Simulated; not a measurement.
**2H-TiBr2 monolayer in a perpendicular field**

What dipole does a perpendicular field induce in the 2H-TiBr2 monolayer, and does the gap follow? A positive field points along +c.

Calculated with an electronic-structure code; plane-wave DFT, PBE-D4, built-in PAW (set soft_1); PAW set soft_1, in the first sound run; inputs show where later runs differ.

## Step 1: The starting structure

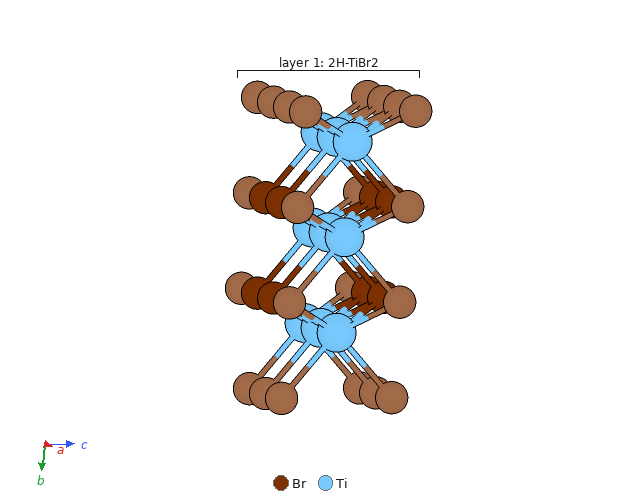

The starting structure, seen from the side, with the c axis across the page (bromine brown, titanium blue). 2×2×1 cells are drawn. Some periodic images of atoms are drawn too.

The cell holds 3 atoms: 2 Br and 1 Ti. Cell: a = 3.614 Å, b = 3.614 Å, c = 38.152 Å, α = 90.0°, β = 90.0°, γ = 120.0°. Vacuum lies along c.

## Step 2: Relaxation

The starting cell is a guess, so the in-plane lattice and the atoms are relaxed first, with the slab cut off from its images along the normal.

The input, input.yaml:

```yaml
crystal:
  lattice:
    - [3.61416, 0.0, 0.0]
    - [-1.80708, 3.1299543733, 0.0]
    - [0.0, 0.0, 38.151647035]
  atoms:
    - { symbol: Br, position: [0.3333333333, 0.6666666667, 0.4534535556] }
    - { symbol: Ti, position: [0.0, 0.0, 0.5] }
    - { symbol: Br, position: [0.3333333333, 0.6666666667, 0.5465464444] }
  periodic: [true, true, false]
kpoints:
  mp_grid: { grid: [12, 12, 1] }
hamiltonian:
  xc: pbe
  dispersion: d4
  pseudopotentials: { kind: paw, paw: { folder: soft_1 } }
scf:
  occupations: { method: fermi_dirac, width: 0.05 }
  convergence: { dr2_threshold: 1.0e-09 }
relax:
  f_tol: 0.004
  max_steps: 90
  cell: {}
output:
  write_potential: true
  write_density: true
  volumetric_format: npy
```

Started as:

```
$ dft run input.yaml --threads 4 --pin off --max-ram 6144MiB --backend cpu --events-out ev --progress --plain --runs-dir out
```

Numbers of over 12 decimals in the logs are rounded to 6 here.

Output:

```text
Warning: relax.cell: scf.convergence.dr2_threshold = 1e-9 eV is looser than the 1.6335675269e-10 eV advised for a relaxation that steers and ends on the stress (1e-10 eV for each atom of the cell: 3, times the square of relax.cell.stress_2d_tol = 0.05 N/m over 13.6 Å (the atoms' height at the walk's start and 5 Å past either face), 3.690e-2 GPa, over a crystal's default 0.05). What an SCF threshold leaves in a stress goes as its square root, and in the free energy as the threshold itself, and one threshold admits the most on a small cell: [figures from the program's tests cut] Set scf.convergence.dr2_threshold to 1.6335675269e-10 eV or tighter. [rest of the remark cut]
Engine: dft, aarch64-unknown-linux-gnu
Pseudopotentials: kind: paw
Pseudopotential: Br, paw, valence charge 7, recommended cutoff 420 eV (normal), soft_1/Br.paw
Pseudopotential: Ti, paw, valence charge 12, recommended cutoff 420 eV (normal), soft_1/Ti.paw
Functional definition: PBE
  parameter kappa = 0.804
  parameter beta = 0.066725
  exchange = pbe_x(kappa = kappa, mu = beta*pi^2/3)
  correlation = pbe_c(beta = beta)
Crystal: 3 atoms, lattice volume = 431.577 Å³
Basis set: ecut = 420 eV, 8323 PW (Γ), exchange–correlation on 50×50×512 points (8 copies of the dense FFT grid, shifted against one another)
Bands: 17, of which v1, the nominal top of the filled ones, is band 13 counted from 1 (12 counted from 0)
Symmetry: 12 space group operations
Space group: P-6m2 (ITA 187), of the structure as read, at distance tolerance 7.6e-5 Å
k-points: 19 of 144 (time reversal used)
Non-local potential: Br, projectors of the file, l = 0: 2, l = 1: 2, l = 2: 2
Non-local potential: Ti, projectors of the file, l = 0: 3, l = 1: 2, l = 2: 3, l = 3: 1
PAW form: soft (Blöchl's): semilocal exchange-correlation on the pseudo side does not see the compensation charge
PAW one-centre angular grid: Br, 110 points (default); XC on 64 Gauss nodes
PAW one-centre angular grid: Ti, 590 points (default); XC on 64 Gauss nodes
Initial density: superposition of atomic densities (neutral atoms: chi_scale 0, normalization atom)
Initial wavefunctions: pseudopotential atomic-orbital guess
Functional: x = pbe(κ = 0.804, μ = 0.219515), c = pbe(β = 0.066725)
iter 1 solved again at ethr=2.83e-3 eV; its pass at ethr=3.10e-3 eV (dr2=7.36e-1 eV) is discarded
SCF iter   1: F=—  HF=-8069.967369 eV  |F-HF|=—  |Δ(HF+E_count)|=         —  Δρ=1.00e-2  dr2=7.41e-1  ethr=2.83e-3  ⟨swp⟩=1.0  Hψ=3033  notcnv=0
preconditioner: auto → Resta (q_TF=auto, 1.708 Å⁻¹)  ε∞=2.0  [insulator: Δε(μ)=0.766 eV  Ē_g=7.764 eV  σ=0.050 eV  W_gap=1.00  n_scr=20 (ndim 8)  ℏωp=7.6 eV  f_vac=0.796  D(μ)=0.00/eV (n_scr^D=0)  ε∞_Penn≈2.0  vacuum switching on, ρ_ref=4.4e-3 e/Å³]
SCF iter   2: F=—  HF=-8069.820522 eV  |F-HF|=—  |Δ(HF+E_count)|=   1.47e-1  Δρ=5.81e-3  dr2=1.16e-1  ethr=2.83e-3  ⟨swp⟩=2.0  Hψ=532  notcnv=0
SCF iter   3: F=—  HF=-8069.826350 eV  |F-HF|=—  |Δ(HF+E_count)|=   5.83e-3  Δρ=3.92e-3  dr2=1.13e-1  ethr=4.47e-4  ⟨swp⟩=4.0  Hψ=962  notcnv=0
SCF iter   4: F=—  HF=-8069.811688 eV  |F-HF|=—  |Δ(HF+E_count)|=   1.47e-2  Δρ=1.66e-3  dr2=1.22e-2  ethr=4.35e-4  ⟨swp⟩=2.3  Hψ=549  notcnv=0
SCF iter   5: F=—  HF=-8069.811171 eV  |F-HF|=—  |Δ(HF+E_count)|=   5.17e-4  Δρ=3.30e-4  dr2=3.79e-4  ethr=4.70e-5  ⟨swp⟩=2.4  Hψ=685  notcnv=0
SCF iter   6: F=—  HF=-8069.811298 eV  |F-HF|=—  |Δ(HF+E_count)|=   1.28e-4  Δρ=7.30e-5  dr2=1.51e-5  ethr=1.46e-6  ⟨swp⟩=3.2  Hψ=643  notcnv=0
SCF iter   7: F=—  HF=-8069.811332 eV  |F-HF|=—  |Δ(HF+E_count)|=   3.43e-5  Δρ=1.23e-5  dr2=4.54e-7  ethr=5.81e-8  ⟨swp⟩=2.8  Hψ=634  notcnv=0
SCF iter   8: F=—  HF=-8069.811412 eV  |F-HF|=—  |Δ(HF+E_count)|=   7.96e-5  Δρ=2.33e-6  dr2=1.35e-8  ethr=1.75e-9  ⟨swp⟩=3.1  Hψ=660  notcnv=0
SCF iter   9: F=-8069.811412 eV  HF=-8069.811412 eV  |F-HF|=4.50e-10  |Δ(HF+E_count)|=   5.49e-9  Δρ=5.20e-7  dr2=7.61e-10  ethr=3.85e-12  ⟨swp⟩=9.8  Hψ=2849  notcnv=0
SCF 1 converged in 9 iterations: F = -8069.811412 eV  dr2 = 7.61e-10
  greatest PAW one-centre occupation: 0.999 electrons in one spin orbital (limit 2), on the Ti atom at site 1 (counted from 0), in its partial waves of l = 0
relax step   1: F+E_penalty+E_count = -8069.81141207 eV  Δ(F+E_penalty+E_count) = +0.000e0 eV  max|allowed force component| = 9.704e-1 eV/Å  Δτ_max = 0.0000 Å  P = -4.806 N/m  Ω = 431.577 Å³  fix = [c, alpha, beta]  reactions: c -0.000 N/m  (9 SCF iters, accepted)
Crystal: 3 atoms, lattice volume = 417.366 Å³
Basis set: ecut = 420 eV, 8041 PW (Γ), exchange–correlation on 50×50×512 points (8 copies of the dense FFT grid, shifted against one another)
Initial density: handed on by an earlier stage of this run
Initial wavefunctions: those handed on with the density
iter 1 solved again at ethr=1.64e-3 eV; its pass at ethr=3.10e-3 eV (dr2=4.26e-1 eV) is discarded
SCF iter   1: F=—  HF=-8070.036697 eV  |F-HF|=—  |Δ(HF+E_count)|=         —  Δρ=6.44e-3  dr2=4.30e-1  ethr=1.64e-3  ⟨swp⟩=1.5  Hψ=2926  notcnv=0
preconditioner: auto → Resta (q_TF=auto, 1.718 Å⁻¹)  ε∞=1.9  [insulator: Δε(μ)=0.578 eV  Ē_g=8.198 eV  σ=0.050 eV  W_gap=0.99  n_scr=20 (ndim 8)  ℏωp=7.7 eV  f_vac=0.811  D(μ)=0.00/eV (n_scr^D=0)  ε∞_Penn≈1.9  vacuum switching on, ρ_ref=4.9e-3 e/Å³]
SCF iter   2: F=—  HF=-8070.030253 eV  |F-HF|=—  |Δ(HF+E_count)|=   6.44e-3  Δρ=6.64e-3  dr2=3.39e-1  ethr=1.64e-3  ⟨swp⟩=3.2  Hψ=691  notcnv=0
SCF iter   3: F=—  HF=-8069.963835 eV  |F-HF|=—  |Δ(HF+E_count)|=   6.64e-2  Δρ=1.41e-3  dr2=6.08e-3  ethr=1.31e-3  ⟨swp⟩=2.6  Hψ=639  notcnv=0
SCF iter   4: F=—  HF=-8069.965264 eV  |F-HF|=—  |Δ(HF+E_count)|=   1.43e-3  Δρ=8.62e-4  dr2=5.64e-3  ethr=2.34e-5  ⟨swp⟩=3.0  Hψ=728  notcnv=0
SCF iter   5: F=—  HF=-8069.964297 eV  |F-HF|=—  |Δ(HF+E_count)|=   9.67e-4  Δρ=1.92e-4  dr2=1.19e-4  ethr=2.17e-5  ⟨swp⟩=2.7  Hψ=570  notcnv=0
SCF iter   6: F=—  HF=-8069.964297 eV  |F-HF|=—  |Δ(HF+E_count)|=   6.84e-7  Δρ=1.21e-4  dr2=6.57e-5  ethr=4.58e-7  ⟨swp⟩=3.2  Hψ=690  notcnv=0
SCF iter   7: F=—  HF=-8069.964341 eV  |F-HF|=—  |Δ(HF+E_count)|=   4.38e-5  Δρ=5.06e-5  dr2=1.10e-5  ethr=2.53e-7  ⟨swp⟩=2.1  Hψ=361  notcnv=0
SCF iter   8: F=—  HF=-8069.964338 eV  |F-HF|=—  |Δ(HF+E_count)|=   3.65e-6  Δρ=6.68e-6  dr2=2.79e-7  ethr=4.22e-8  ⟨swp⟩=2.7  Hψ=581  notcnv=0
SCF iter   9: F=—  HF=-8069.964429 eV  |F-HF|=—  |Δ(HF+E_count)|=   9.10e-5  Δρ=1.07e-6  dr2=6.90e-9  ethr=1.07e-9  ⟨swp⟩=3.1  Hψ=596  notcnv=0
SCF iter  10: F=-8069.964429 eV  HF=-8069.964429 eV  |F-HF|=3.17e-10  |Δ(HF+E_count)|=   1.94e-9  Δρ=5.24e-7  dr2=9.88e-10  ethr=3.85e-12  ⟨swp⟩=12.0  Hψ=2626  notcnv=0
SCF 2 converged in 10 iterations: F = -8069.964429 eV  dr2 = 9.88e-10
relax step   2: F+E_penalty+E_count = -8069.96442866 eV  Δ(F+E_penalty+E_count) = -1.530e-1 eV  max|allowed force component| = 8.006e-1 eV/Å  Δτ_max = 0.1935 Å  P = -1.785 N/m  Ω = 417.366 Å³  energy of the carried Pulay correction = +1.661e-4 eV  fix = [c, alpha, beta]  reactions: c -0.000 N/m  (10 SCF iters, accepted)
Crystal: 3 atoms, lattice volume = 399.333 Å³
Basis set: ecut = 420 eV, 7789 PW (Γ), exchange–correlation on 50×50×512 points (8 copies of the dense FFT grid, shifted against one another)
iter 1 solved again at ethr=1.19e-4 eV; its pass at ethr=3.10e-3 eV (dr2=3.09e-2 eV) is discarded
SCF iter   1: F=—  HF=-8070.086410 eV  |F-HF|=—  |Δ(HF+E_count)|=         —  Δρ=2.55e-3  dr2=3.20e-2  ethr=1.19e-4  ⟨swp⟩=2.6  Hψ=2890  notcnv=0
preconditioner: auto → Resta (q_TF=auto, 1.730 Å⁻¹)  ε∞=1.9  [insulator: Δε(μ)=0.860 eV  Ē_g=8.501 eV  σ=0.050 eV  W_gap=1.00  n_scr=20 (ndim 8)  ℏωp=7.9 eV  f_vac=0.803  D(μ)=0.00/eV (n_scr^D=0)  ε∞_Penn≈1.9  vacuum switching on, ρ_ref=5.2e-3 e/Å³]
SCF iter   2: F=—  HF=-8070.083823 eV  |F-HF|=—  |Δ(HF+E_count)|=   2.59e-3  Δρ=1.77e-3  dr2=2.28e-2  ethr=1.19e-4  ⟨swp⟩=2.7  Hψ=686  notcnv=0
SCF iter   3: F=—  HF=-8070.080322 eV  |F-HF|=—  |Δ(HF+E_count)|=   3.50e-3  Δρ=7.95e-4  dr2=2.88e-3  ethr=8.77e-5  ⟨swp⟩=2.9  Hψ=755  notcnv=0
SCF iter   4: F=—  HF=-8070.079921 eV  |F-HF|=—  |Δ(HF+E_count)|=   4.01e-4  Δρ=2.60e-4  dr2=2.49e-4  ethr=1.11e-5  ⟨swp⟩=2.1  Hψ=474  notcnv=0
SCF iter   5: F=—  HF=-8070.079914 eV  |F-HF|=—  |Δ(HF+E_count)|=   7.72e-6  Δρ=5.11e-5  dr2=8.19e-6  ethr=9.56e-7  ⟨swp⟩=3.0  Hψ=583  notcnv=0
SCF iter   6: F=—  HF=-8070.079959 eV  |F-HF|=—  |Δ(HF+E_count)|=   4.58e-5  Δρ=2.12e-5  dr2=3.10e-6  ethr=3.15e-8  ⟨swp⟩=3.1  Hψ=650  notcnv=0
SCF iter   7: F=—  HF=-8070.079953 eV  |F-HF|=—  |Δ(HF+E_count)|=   6.14e-6  Δρ=7.67e-6  dr2=3.76e-7  ethr=1.19e-8  ⟨swp⟩=2.3  Hψ=508  notcnv=0
SCF iter   8: F=—  HF=-8070.080042 eV  |F-HF|=—  |Δ(HF+E_count)|=   8.90e-5  Δρ=8.48e-7  dr2=2.82e-9  ethr=1.45e-9  ⟨swp⟩=2.8  Hψ=611  notcnv=0
SCF iter   9: F=-8070.080042 eV  HF=-8070.080042 eV  |F-HF|=4.27e-10  |Δ(HF+E_count)|=  7.60e-10  Δρ=2.13e-7  dr2=1.38e-10  ethr=3.85e-12  ⟨swp⟩=12.2  Hψ=2681  notcnv=0
SCF 3 converged in 9 iterations: F = -8070.080042 eV  dr2 = 1.38e-10
relax step   3: F+E_penalty+E_count = -8070.08004239 eV  Δ(F+E_penalty+E_count) = -1.156e-1 eV  max|allowed force component| = 5.828e-2 eV/Å  Δτ_max = 0.1020 Å  P = -1.146 N/m  Ω = 399.333 Å³  energy of the carried Pulay correction = +3.850e-4 eV  fix = [c, alpha, beta]  reactions: c -0.000 N/m  (9 SCF iters, accepted)
[...]
relax step   4: F+E_penalty+E_count = -8070.08903977 eV  Δ(F+E_penalty+E_count) = -8.997e-3 eV  max|allowed force component| = 1.772e-3 eV/Å  Δτ_max = 0.0059 Å  P = +0.076 N/m  Ω = 389.079 Å³  energy of the carried Pulay correction = +5.138e-4 eV  fix = [c, alpha, beta]  reactions: c +0.000 N/m  (8 SCF iters, accepted)
[...]
relax step   5: F+E_penalty+E_count = -8070.08907330 eV  Δ(F+E_penalty+E_count) = -3.353e-5 eV  max|allowed force component| = 8.947e-4 eV/Å  Δτ_max = 0.0009 Å  P = -0.004 N/m  Ω = 389.764 Å³  energy of the carried Pulay correction = +5.051e-4 eV  fix = [c, alpha, beta]  reactions: c -0.000 N/m  (6 SCF iters, accepted)
Basis set: ecut = 420 eV, 7543 PW (Γ), exchange–correlation on 48×48×512 points (8 copies of the dense FFT grid, shifted against one another)
Initial wavefunctions: pseudopotential atomic-orbital guess (no wavefunctions were taken with the density)
iter 1 solved again at ethr=2.05e-7 eV; its pass at ethr=3.10e-3 eV (dr2=5.33e-5 eV) is discarded
SCF iter   1: F=—  HF=-8070.088221 eV  |F-HF|=—  |Δ(HF+E_count)|=         —  Δρ=3.12e-5  dr2=4.62e-7  ethr=2.05e-7  ⟨swp⟩=6.0  Hψ=4262  notcnv=0
preconditioner: auto → Resta (q_TF=auto, 1.737 Å⁻¹)  ε∞=1.9  [insulator: Δε(μ)=0.824 eV  Ē_g=8.498 eV  σ=0.050 eV  W_gap=1.00  n_scr=20 (ndim 8)  ℏωp=8.0 eV  f_vac=0.803  D(μ)=0.00/eV (n_scr^D=0)  ε∞_Penn≈1.9  vacuum switching on, ρ_ref=5.2e-3 e/Å³]
SCF iter   2: F=—  HF=-8070.088276 eV  |F-HF|=—  |Δ(HF+E_count)|=   5.48e-5  Δρ=1.64e-5  dr2=1.95e-7  ethr=1.78e-9  ⟨swp⟩=3.2  Hψ=758  notcnv=0
SCF iter   3: F=—  HF=-8070.088277 eV  |F-HF|=—  |Δ(HF+E_count)|=   7.40e-7  Δρ=7.73e-6  dr2=3.42e-7  ethr=7.50e-10  ⟨swp⟩=3.2  Hψ=702  notcnv=0
SCF iter   4: F=—  HF=-8070.088277 eV  |F-HF|=—  |Δ(HF+E_count)|=   6.11e-8  Δρ=1.94e-6  dr2=2.39e-8  ethr=7.50e-10  ⟨swp⟩=2.2  Hψ=558  notcnv=0
SCF iter   5: F=-8070.088277 eV  HF=-8070.088277 eV  |F-HF|=1.73e-9  |Δ(HF+E_count)|=  1.26e-10  Δρ=6.21e-7  dr2=6.30e-10  ethr=3.85e-12  ⟨swp⟩=12.2  Hψ=2992  notcnv=0
SCF 6 converged in 5 iterations: F = -8070.088277 eV  dr2 = 6.30e-10
relax step   6: F+E_penalty+E_count = -8070.08827659 eV  Δ(F+E_penalty+E_count) = +7.967e-4 eV  max|allowed force component| = 3.805e-4 eV/Å  Δτ_max = 0.0000 Å  P = +0.003 N/m  Ω = 389.764 Å³  fix = [c, alpha, beta]  reactions: c +0.000 N/m  stress off target by 2.77e-3 N/m on what of the cell is left free  SCF on the basis re-selected at this cell (its energy is not comparable with the rows above)  (5 SCF iters)
basis re-selected at this cell: Δ(F+E_penalty+E_count) = +7.967e-4 eV, ΔP = +0.007 N/m vs the last step (what re-selecting the basis moved, of the pressure what is left beyond the Pulay correction that the steps carried, after the strain that the cell walked since its last selection, with what the two solves' SCF thresholds leave and, on support functions, any second-order correction that the steps lacked; it is no measure of the basis error at this ecutwfc). The dense FFT grid was sized anew with the basis: this SCF ran on 24×24×256 points, the steps before it on 25×25×256, so part of this shift can come from that change (see relax.cell in the input reference). [rest of the remark cut]
SCF converged after 5 iterations
Free energy (F): -8070.088277 eV
Harris-Foulkes:  -8070.088277 eV  (|F-HF|=1.73e-9)
Internal energy: -8070.088247 eV  (E = F + TS)
E sigma→0 (E₀):  -8070.088262 eV
Entropy (-TS):   -0.000029 eV (-0.010 meV/atom)
Fermi energy:    -3.502885 eV
--- Per-component energies (eV) ---
  E_band       = -545.287018
  E_kinetic    = 545.160767
  E_local      = -49249.716299  (includes V_loc(G=0)·N_el)
  E_nonlocal   = 165.087772
  E_hartree    = 24270.755501
  E_xc         = -510.394127
  E_vxc        = -363.941262  (∫ρ·V_xc dr)
  E_paw        = -5669.484117  (= ΣΔE_a)
  E_vpaw       = -183.389917  (= ΣTr[D̂ρ^β])
  E_aug_tail   = -0.000083  (compensation charges beyond the density's cutoff)
  E_ewald      = 22379.153626
  E_disp       = -0.651287  (pairwise vdW)
  E_smearing   = -0.000029  (= −TS)
  E_closure    = 0.000000  (closes the sum)
  Σ components = -8070.088277   (vs F -8070.088277, Δ=0.00e0)
--- Forces (eV/Å), atoms counted from 1 ---
  atom   1  Br     0.00000000     0.00000000     0.00038052
  atom   2  Ti     0.00000000    -0.00000000     0.00000000
  atom   3  Br     0.00000000     0.00000000    -0.00038052
  max |Σ_I F_I| component: 1.11e-16 eV/Å
--- 2D stress c σ (N/m, compression-positive) ---
        0.002770       0.000000       0.000000
        0.000000       0.002770       0.000000
        0.000000       0.000000       0.000000
  P = ½ c Tr σ = 0.0028 N/m
--- Band table (eV; the first three rows and the last of 19) ---
  k-point 0: bands = [... 9 lower, -7.2342, -6.8176, -6.8176, -4.1306, -2.8467, -2.8467, -2.7054, -2.7054]
  k-point 1: bands = [... 9 lower, -7.2494, -7.0878, -6.9244, -4.1438, -2.9268, -2.8480, -2.7462, -2.6171]
  k-point 2: bands = [... 9 lower, -7.6980, -7.2957, -7.1893, -4.2367, -2.9988, -2.8253, -2.7319, -2.4097]
  k-point 18: bands = [... 9 lower, -9.3227, -9.1923, -7.9045, -3.8552, -2.8262, -2.3202, -2.0504, -1.6435]
  the weakly bound empty levels are not read free of the cell's end (no_gap_told)
--- Relaxed structure (5 steps of the walk, 5 accepted, 1 SCFs on fresh bases) ---
  F+E_penalty+E_count = -8070.08827659 eV   max|allowed force component| = 3.805e-4 eV/Å   (the final SCF, on the basis selected at the relaxed cell)
  cell:  # Å, volume = 389.7640 Å³
    - [3.434622, 0.0, 0]
    - [-1.717311, 2.974470, 0]
    - [0, 0, 38.151647035]
  atoms:
    - { symbol: Br, position: [0.333333, 0.666667, 0.455723] }
    - { symbol: Ti, position: [0, -2.878355989888596e-17, 0.5] }
    - { symbol: Br, position: [0.333333, 0.666667, 0.544277] }
```

Run time: 37 s. Hardware: 4 threads of Arm Neoverse N1, shared host; peak memory 0.67 GiB; 2.4 min of CPU time.

Step by step:

| step | energy less that of the first step (eV) | largest force component (eV/Å) | volume (Å³) |
| --- | --- | --- | --- |
| 1 | 0.0000 | 0.9704 | 431.58 |
| 2 | -0.1530 | 0.8006 | 417.37 |
| 3 | -0.2686 | 0.0583 | 399.33 |
| 4 | -0.2776 | 0.0018 | 389.08 |
| 5 | -0.2777 | 0.0009 | 389.76 |
| 6* | -0.2769 | 0.0004 | 389.76 |

Relaxation steps marked * repeat the geometry before them on a plane-wave basis chosen anew for their cell, so energy and pressure can jump there.

Forces are held to the 12 operations that the run works with; a distortion that breaks them can't arise in this run.

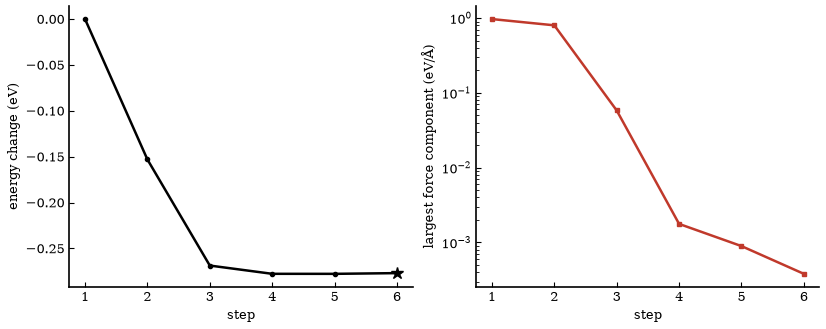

Energy and largest force along the relaxation. Stars mark steps on a basis chosen anew.

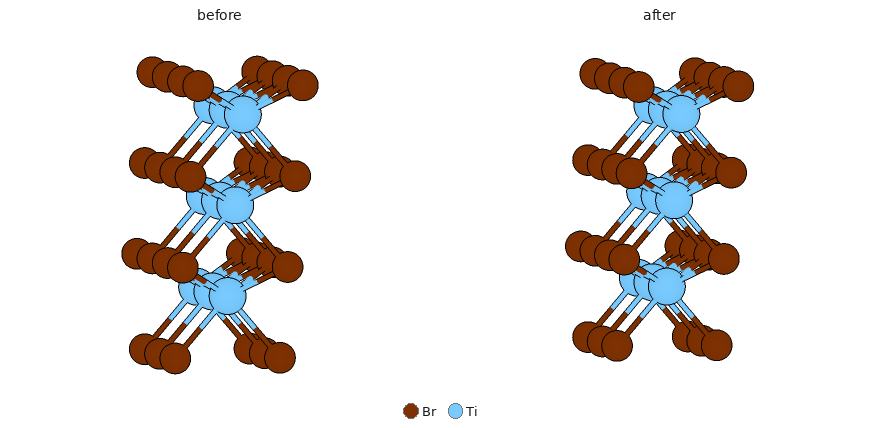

Before and after, at one scale.

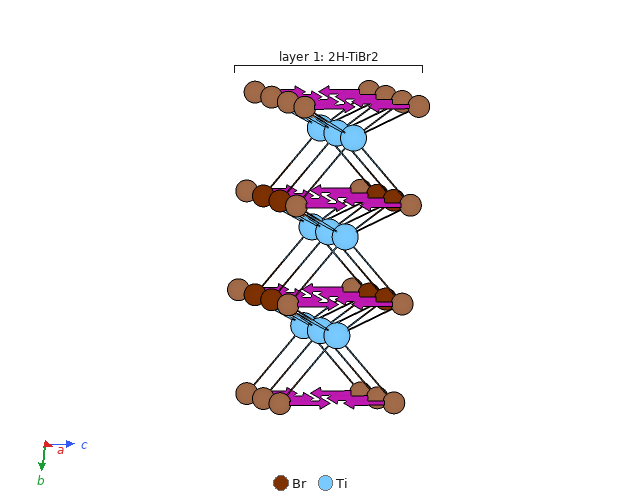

Displacements in the relaxation, exaggerated, measured against the changing cell; the longest in the cell stands for 0.09 Å. 2×2×1 cells are drawn. Some periodic images of atoms are drawn too.

| cell as run | before | after | change |
| --- | --- | --- | --- |
| a (Å) | 3.614 | 3.435 | -5.0 % |
| b (Å) | 3.614 | 3.435 | -5.0 % |

The atoms that moved most (Å, along periodic axes as changes of fractional coordinates times the final cell, across vacuum about the mean position):

| atom | dx | dy | dz | length |
| --- | --- | --- | --- | --- |
| Br3 | 0.000 | 0.000 | -0.087 | 0.087 |
| Br1 | 0.000 | 0.000 | 0.087 | 0.087 |

Final coordinates:

```xyz
3
Lattice="3.4346 0.0000 0.0000 -1.7173 2.9745 0.0000 0.0000 0.0000 38.1516" Properties=species:S:1:pos:R:3
Br    0.0000    1.9830   17.3866
Ti    0.0000    0.0000   19.0758
Br    0.0000    1.9830   20.7651
```

The lattice constant a goes from 3.614 to 3.435 Å.

[end of part 1 of 4]

[Logs are printed without paths, hosts, clocks, repeated set-up lines and the standing remarks that a program may print on its own settings, such as how far it seeks lower states.]

[Hosts, paths, dates, database ids (printed as entryN), source tags and the programs' standing remarks are cut or masked in the printed files.]

[Maps of the electrostatic potential energy from the program leave out the sawtooth potential of an applied field or a dipole correction, so their vacuum need not be flat; planar profiles and work functions include it.]
